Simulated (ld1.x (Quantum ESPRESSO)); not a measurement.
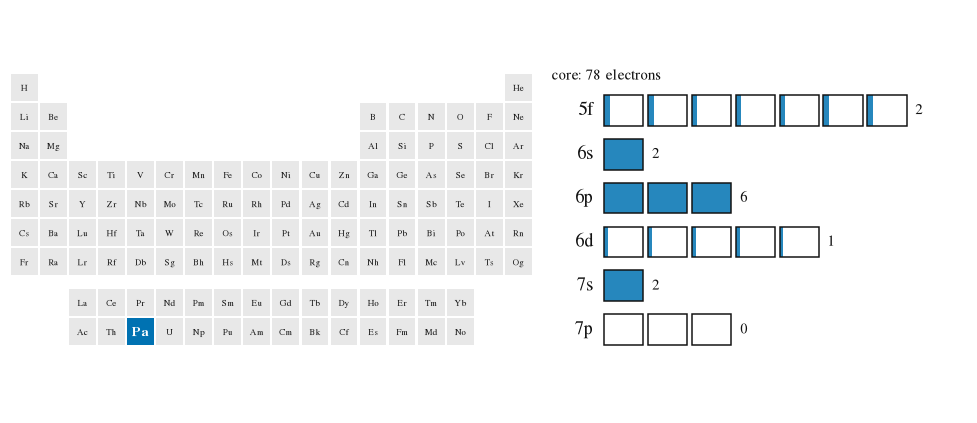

**Figure 1.** Left, the place of protactinium in the periodic table; right, the valence shells of the reference configuration: a box for each of the 2l + 1 orbitals, shaded by the share of the shell that is filled, with the electron count at the right.

Pa: pseudopotential generation (part 1 of 2)

System: protactinium (Pa, Z = 91), core [Xe] 4f14 5d10, reference valence 5f2 6s2 6p6 6d1 7s2 7p0, valence charge 13.
Method: PAW potential, PBEsol, scalar-relativistic, made with ld1.x (Quantum ESPRESSO) 7.5.

## Key numbers

- outcome: generated
- cutoffs needed: 80 Ry and 140 Ry (the cutoffs, on a coarse ladder, from which the occupation-weighted sum of valence levels, in a spherical-Bessel basis at the reference potential, stays within 10 and 1 mRy of its value at 400 Ry); ghost states and empty shells don't enter this sum
- ghost test: no ghost state below the valence levels in the s, p, d, f channels (spherical-Bessel basis up to 400 Ry, 20 bohr box)
- configuration tests: test run stopped at test 1 of 7 (negative rho)
- lowest eigenvalue of the overlap operator S in a Bessel basis (separate test): 0.044 (p channel)
- range over which the phases arctan(r u′/u) at the test radius agree within 0.05 rad (a looser test near the poles than one of phase shifts): s: up to about 0.8 Ry; p: up to about 1.4 Ry; d: up to about 2.3 Ry; f: up to about 0.5 Ry
- hardware: 1 CPU thread, shared host
- wall time: 1.5 s

## Remarks

The overlap operator is close to singular, which makes the set fragile in plane-wave runs.

## Input file
```
 &input
   title='Pa', zed=91., rel=1, dft='PBESOL', iswitch=3,
   config='[Rn] 5f2 6d1 7s2 7p0',
   nld=4, rlderiv=4.90, eminld=-5.0, emaxld=5.0, deld=0.02
 /
 &inputp
   pseudotype=3, lpaw=.true., tm=.true., lloc=-1, rcloc=4.44,
   nlcc=.true.,
   which_augfun='BESSEL', rmatch_augfun=0.90,
   file_pseudopw='Pa.UPF', file_wfcaegen='ae.wfc', file_wfcncgen='nc.wfc', file_beta='beta', file_chi='chi', file_wfcusgen='us.wfc'
 /
8
6S  1  0   2.00   0.00  2.25  2.60  0.0
7S  2  0   2.00   0.00  2.25  2.60  0.0
6P  2  1   6.00   0.00  3.10  3.55  0.0
7P  3  1   0.00   0.00  3.10  3.55  0.0
6D  3  2   1.00   0.00  3.60  4.50  0.0
6D  3  2   0.00   0.15  3.60  4.50  0.0
5F  4  3   2.00   0.00  1.00  1.25  0.0
5F  4  3   0.00   1.50  1.00  1.25  0.0
 &test
   configts(1)='5f2 6s2 6p6 6d1 7s2 7p0'
 /
```

## Input of the test run
```
 &input
   title='Pa', zed=91., rel=1, dft='PBESOL', iswitch=2,
   config='[Rn] 5f2 6d1 7s2 7p0'
 /
 &test
   file_pseudo='Pa.UPF', nconf=8,
   configts(1)='5f2 6s2 6p6 6d1 7s2 7p0',
   configts(2)='5f2 6s2 6p6 6d1 7s1 7p0',
   configts(3)='5f2 6s2 6p6 6d1 7s0 7p0',
   configts(4)='5f2 6s2 6p6 6d0 7s0 7p0',
   configts(5)='5f1 6s2 6p6 6d0 7s0 7p0',
   configts(6)='5f2 6s2 6p6 6d2 7s0 7p0',
   configts(7)='5f2 6s2 6p6 6d1 7s0 7p2',
   configts(8)='5f2 6s2 6p6 6d1 7s1 7p1'
 /
```

Run as:
```bash
ld1.x < Pa.in > Pa.out
```

## The program's output
```
     Program LD1 v.7.5
     --------------------------- All-electron run ----------------------------

     Pa
     scalar relativistic calculation

     atomic number is 91.00
     dft =PBESOL   lsd =0 sic =0 latt =0  beta=0.20 tr2=1.0E-14
     Exchange-correlation= PBESOL
                           (   1   4  10   8   0   0   0)
     mesh =1291 r(mesh) = 100.90107 a.u. xmin = -7.00 dx = 0.01250
     1 Ry =  13.60569312 eV, c = 137.03599908

     n l     nl                  e(Ry)          e(Ha)          e(eV)
     1 0     1S 1( 2.00)     -8306.6738     -4153.3369   -113018.0546
     2 0     2S 1( 2.00)     -1546.6387      -773.3194    -21043.0918
     2 1     2P 1( 6.00)     -1289.0228      -644.5114    -17538.0481
     3 0     3S 1( 2.00)      -388.9620      -194.4810     -5292.0981
     3 1     3P 1( 6.00)      -317.2884      -158.6442     -4316.9280
     4 0     4S 1( 2.00)       -98.3342       -49.1671     -1337.9051
     4 1     4P 1( 6.00)       -74.9228       -37.4614     -1019.3768
     3 2     3D 1(10.00)      -254.2390      -127.1195     -3459.0985
     5 0     5S 1( 2.00)       -21.6541       -10.8270      -294.6188
     5 1     5P 1( 6.00)       -14.4673        -7.2336      -196.8370
     4 2     4D 1(10.00)       -51.0673       -25.5336      -694.8056
     6 0     6S 1( 2.00)        -3.3612        -1.6806       -45.7310
     5 2     5D 1(10.00)        -6.8405        -3.4202       -93.0693
     4 3     4F 1(14.00)       -25.6439       -12.8220      -348.9032
     6 1     6P 1( 6.00)        -1.6475        -0.8238       -22.4156
     5 3     5F 1( 2.00)        -0.1744        -0.0872        -2.3722
     6 2     6D 1( 1.00)        -0.1754        -0.0877        -2.3861
     7 0     7S 1( 2.00)        -0.3082        -0.1541        -4.1937
     7 1     7P 1( 0.00)        -0.0839        -0.0420        -1.1416

     final scf error:  7.8E-15 reached in  28 iterations

     Etot =  -54398.430886 Ry,  -27199.215443 Ha, -740128.357012 eV

     Ekin =   63764.280389 Ry,   31882.140194 Ha,  867557.231181 eV
     Encl = -137541.827958 Ry,  -68770.913979 Ha,-1871351.902767 eV
     Eh   =   20291.164411 Ry,   10145.582206 Ha,  276075.356088 eV
     Exc  =    -912.047729 Ry,    -456.023864 Ha,  -12409.041513 eV

     normalization and overlap integrals

     s(1S/1S) =  1.000000  <r> =   0.0139  <r2> =    0.0003  r(max) =   0.0082
     s(2S/2S) =  1.000000  <r> =   0.0582  <r2> =    0.0040  r(max) =   0.0492
     s(2P/2P) =  1.000000  <r> =   0.0541  <r2> =    0.0036  r(max) =   0.0419
     s(3S/3S) =  1.000000  <r> =   0.1502  <r2> =    0.0259  r(max) =   0.1390
     s(3P/3P) =  1.000000  <r> =   0.1543  <r2> =    0.0276  r(max) =   0.1407
     s(4S/4S) =  1.000000  <r> =   0.3259  <r2> =    0.1198  r(max) =   0.3093
     s(4P/4P) =  1.000000  <r> =   0.3507  <r2> =    0.1396  r(max) =   0.3293
     s(3D/3D) =  1.000000  <r> =   0.1403  <r2> =    0.0230  r(max) =   0.1152
     s(5S/5S) =  1.000000  <r> =   0.6817  <r2> =    0.5193  r(max) =   0.6467
     s(5P/5P) =  1.000000  <r> =   0.7680  <r2> =    0.6618  r(max) =   0.7147
     s(4D/4D) =  1.000000  <r> =   0.3643  <r2> =    0.1527  r(max) =   0.3334
     s(6S/6S) =  1.000000  <r> =   1.5082  <r2> =    2.5405  r(max) =   1.3863
     s(5D/5D) =  1.000000  <r> =   0.9068  <r2> =    0.9342  r(max) =   0.8201
     s(4F/4F) =  1.000000  <r> =   0.3623  <r2> =    0.1539  r(max) =   0.2906
     s(6P/6P) =  1.000000  <r> =   1.8638  <r2> =    3.9125  r(max) =   1.6514
     s(5F/5F) =  1.000000  <r> =   1.6146  <r2> =    3.3718  r(max) =   1.1070
     s(6D/6D) =  1.000000  <r> =   3.3272  <r2> =   13.2549  r(max) =   2.4636
     s(7S/7S) =  1.000000  <r> =   4.1152  <r2> =   19.1192  r(max) =   3.5400
     s(7P/7P) =  1.000000  <r> =   6.0870  <r2> =   42.6001  r(max) =   4.9612

     ------------------------ End of All-electron run ------------------------

     --------------------- Generating PAW atomic setup --------------------

      Generating local potential from pseudized AE potential:
      Matching radius rcloc =   4.4400

      Local pseudo, rcloc= 4.433 Estimated cut-off energy=     3.25 Ry

      Computing core charge for nlcc:

       r > 1.18 : true rho core
       r < 1.18 : rho core = a sin(br)/r    a=  18.64  b=   2.28

      Integrated core pseudo-charge :  12.45
      Wfc-us  6S rcutus= 2.623  Estimated cut-off energy=     8.31 Ry
      Wfc-us  7S rcutus= 2.623  Estimated cut-off energy=    16.81 Ry
      Wfc-us  6P rcutus= 3.540  Estimated cut-off energy=     7.10 Ry
      Wfc-us  7P rcutus= 3.540  Estimated cut-off energy=    13.27 Ry
      Wfc-us  6D rcutus= 4.546  Estimated cut-off energy=     5.69 Ry
      Wfc-us  6D rcutus= 4.546  Estimated cut-off energy=     9.66 Ry
      Wfc-us  5F rcutus= 1.239  Estimated cut-off energy=   100.01 Ry
      Wfc-us  5F rcutus= 1.239  Estimated cut-off energy=   104.39 Ry

     Required augmentation: BESSEL   radius:    0.900000
     Suggested rho cutoff for augmentation: 188.21 Ry

     Estimated PAW energy = -982.327900 Ryd

     The PAW screened D coefficients
   -10.22363    -4.30424     0.00000     0.00000     0.00000     0.00000
     0.00000     0.00000
    -4.30424    -3.33753     0.00000     0.00000     0.00000     0.00000
     0.00000     0.00000
     0.00000     0.00000    -3.04768    -1.89121     0.00000     0.00000
     0.00000     0.00000
     0.00000     0.00000    -1.89121    -3.06478     0.00000     0.00000
     0.00000     0.00000
     0.00000     0.00000     0.00000     0.00000    -0.60404    -0.60731
     0.00000     0.00000
     0.00000     0.00000     0.00000     0.00000    -0.60731    -0.84783
     0.00000     0.00000
     0.00000     0.00000     0.00000     0.00000     0.00000     0.00000
   -11.76290    -7.35585
     0.00000     0.00000     0.00000     0.00000     0.00000     0.00000
    -7.35585    -6.82223

     The PAW descreened D coefficients (US)
    -7.03171    -2.31055     0.00000     0.00000     0.00000     0.00000
     0.00000     0.00000
    -2.31055    -1.94972     0.00000     0.00000     0.00000     0.00000
     0.00000     0.00000
     0.00000     0.00000    -2.29246    -1.68065     0.00000     0.00000
     0.00000     0.00000
     0.00000     0.00000    -1.68065    -2.53746     0.00000     0.00000
     0.00000     0.00000
     0.00000     0.00000     0.00000     0.00000     0.02386    -0.47955
     0.00000     0.00000
     0.00000     0.00000     0.00000     0.00000    -0.47955    -0.96126
     0.00000     0.00000
     0.00000     0.00000     0.00000     0.00000     0.00000     0.00000
   -10.35916    -6.33449
     0.00000     0.00000     0.00000     0.00000     0.00000     0.00000
    -6.33449    -5.97808

     ------------------- End of pseudopotential generation -------------------

     --------------------------- All-electron run ----------------------------

     Pa
     scalar relativistic calculation

     atomic number is 91.00
     dft = SLA  PW   PSX  PSC   lsd =0 sic =0 latt =0  beta=0.20 tr2=1.0E-14
     Exchange-correlation=  SLA  PW   PSX  PSC
                           (   1   4  10   8   0   0   0)
     mesh =1291 r(mesh) = 100.90107 a.u. xmin = -7.00 dx = 0.01250
     1 Ry =  13.60569312 eV, c = 137.03599908

     n l     nl                  e(Ry)          e(Ha)          e(eV)
     1 0     1S 1( 2.00)     -8306.6738     -4153.3369   -113018.0546
     2 0     2S 1( 2.00)     -1546.6387      -773.3194    -21043.0918
     2 1     2P 1( 6.00)     -1289.0228      -644.5114    -17538.0481
     3 0     3S 1( 2.00)      -388.9620      -194.4810     -5292.0981
     3 1     3P 1( 6.00)      -317.2884      -158.6442     -4316.9280
     4 0     4S 1( 2.00)       -98.3342       -49.1671     -1337.9051
     4 1     4P 1( 6.00)       -74.9228       -37.4614     -1019.3768
     3 2     3D 1(10.00)      -254.2390      -127.1195     -3459.0985
     5 0     5S 1( 2.00)       -21.6541       -10.8270      -294.6188
     5 1     5P 1( 6.00)       -14.4673        -7.2336      -196.8370
     4 2     4D 1(10.00)       -51.0673       -25.5336      -694.8056
     6 0     6S 1( 2.00)        -3.3612        -1.6806       -45.7310
     5 2     5D 1(10.00)        -6.8405        -3.4202       -93.0693
     4 3     4F 1(14.00)       -25.6439       -12.8220      -348.9032
     6 1     6P 1( 6.00)        -1.6475        -0.8238       -22.4156
     5 3     5F 1( 2.00)        -0.1744        -0.0872        -2.3722
     6 2     6D 1( 1.00)        -0.1754        -0.0877        -2.3861
     7 0     7S 1( 2.00)        -0.3082        -0.1541        -4.1937
     7 1     7P 1( 0.00)        -0.0839        -0.0420        -1.1416

     final scf error:  7.8E-15 reached in  28 iterations

     Etot =  -54398.430886 Ry,  -27199.215443 Ha, -740128.357012 eV

     Ekin =   63764.280389 Ry,   31882.140194 Ha,  867557.231181 eV
     Encl = -137541.827958 Ry,  -68770.913979 Ha,-1871351.902767 eV
     Eh   =   20291.164411 Ry,   10145.582206 Ha,  276075.356088 eV
     Exc  =    -912.047729 Ry,    -456.023864 Ha,  -12409.041513 eV

     normalization and overlap integrals

     s(1S/1S) =  1.000000  <r> =   0.0139  <r2> =    0.0003  r(max) =   0.0082
     s(2S/2S) =  1.000000  <r> =   0.0582  <r2> =    0.0040  r(max) =   0.0492
     s(2P/2P) =  1.000000  <r> =   0.0541  <r2> =    0.0036  r(max) =   0.0419
     s(3S/3S) =  1.000000  <r> =   0.1502  <r2> =    0.0259  r(max) =   0.1390
     s(3P/3P) =  1.000000  <r> =   0.1543  <r2> =    0.0276  r(max) =   0.1407
     s(4S/4S) =  1.000000  <r> =   0.3259  <r2> =    0.1198  r(max) =   0.3093
     s(4P/4P) =  1.000000  <r> =   0.3507  <r2> =    0.1396  r(max) =   0.3293
     s(3D/3D) =  1.000000  <r> =   0.1403  <r2> =    0.0230  r(max) =   0.1152
     s(5S/5S) =  1.000000  <r> =   0.6817  <r2> =    0.5193  r(max) =   0.6467
     s(5P/5P) =  1.000000  <r> =   0.7680  <r2> =    0.6618  r(max) =   0.7147
     s(4D/4D) =  1.000000  <r> =   0.3643  <r2> =    0.1527  r(max) =   0.3334
     s(6S/6S) =  1.000000  <r> =   1.5082  <r2> =    2.5405  r(max) =   1.3863
     s(5D/5D) =  1.000000  <r> =   0.9068  <r2> =    0.9342  r(max) =   0.8201
     s(4F/4F) =  1.000000  <r> =   0.3623  <r2> =    0.1539  r(max) =   0.2906
     s(6P/6P) =  1.000000  <r> =   1.8638  <r2> =    3.9125  r(max) =   1.6514
     s(5F/5F) =  1.000000  <r> =   1.6146  <r2> =    3.3718  r(max) =   1.1070
     s(6D/6D) =  1.000000  <r> =   3.3272  <r2> =   13.2549  r(max) =   2.4636
     s(7S/7S) =  1.000000  <r> =   4.1152  <r2> =   19.1192  r(max) =   3.5400
     s(7P/7P) =  1.000000  <r> =   6.0870  <r2> =   42.6001  r(max) =   4.9612

     ------------------------ End of All-electron run ------------------------

     Computing logarithmic derivative in   4.93035
     Computing logarithmic derivative in   4.93035
     Computing the partial wave expansion
     R is outside the sphere for l=    0 j= 0.00
     R is outside the sphere for l=    0 j= 0.00
     R is outside the sphere for l=    1 j= 0.00
     R is outside the sphere for l=    1 j= 0.00
     R is outside the sphere for l=    2 j= 0.00
     R is outside the sphere for l=    2 j= 0.00
     R is outside the sphere for l=    3 j= 0.00
     R is outside the sphere for l=    3 j= 0.00

     ---------------------- Testing the pseudopotential ----------------------

     Pa
     scalar relativistic calculation

     atomic number is 91.00   valence charge is 13.00
     dft = SLA  PW   PSX  PSC   lsd =0 sic =0 latt =0  beta=0.20 tr2=1.0E-14
     mesh =1291 r(mesh) = 100.90107 xmin = -7.00 dx = 0.01250

     n l     nl             e AE (Ry)        e PS (Ry)    De AE-PS (Ry)
     4 3     5F   1( 2.00)       -0.17435       -0.17443        0.00008
     1 0     6S   1( 2.00)       -3.36116       -3.36120        0.00004
     2 1     6P   1( 6.00)       -1.64752       -1.64762        0.00010
     3 2     6D   1( 1.00)       -0.17537       -0.17542        0.00005
     2 0     7S   1( 2.00)       -0.30823       -0.30821       -0.00002
     3 1     7P   1( 0.00)       -0.08391       -0.08386       -0.00005

     eps = 7.9E-15  iter = 24

     Etot =  -54398.430886 Ry,  -27199.215443 Ha, -740128.357012 eV
     Etotps =  -982.327901 Ry,    -491.163950 Ha,  -13365.251962 eV

     Ekin =     178.083262 Ry,      89.041631 Ha,    2422.946211 eV
     Encl =    -319.893962 Ry,    -159.946981 Ha,   -4352.379085 eV
     Ehrt =      71.530182 Ry,      35.765091 Ha,     973.217710 eV
     Ecxc =    -912.047382 Ry,    -456.023691 Ha,  -12409.036797 eV
     (Ecc =     -22.046343 Ry,     -11.023172 Ha,    -299.955782 eV)

     ---------------------- End of pseudopotential test ----------------------
```

(Continued in part 2.)
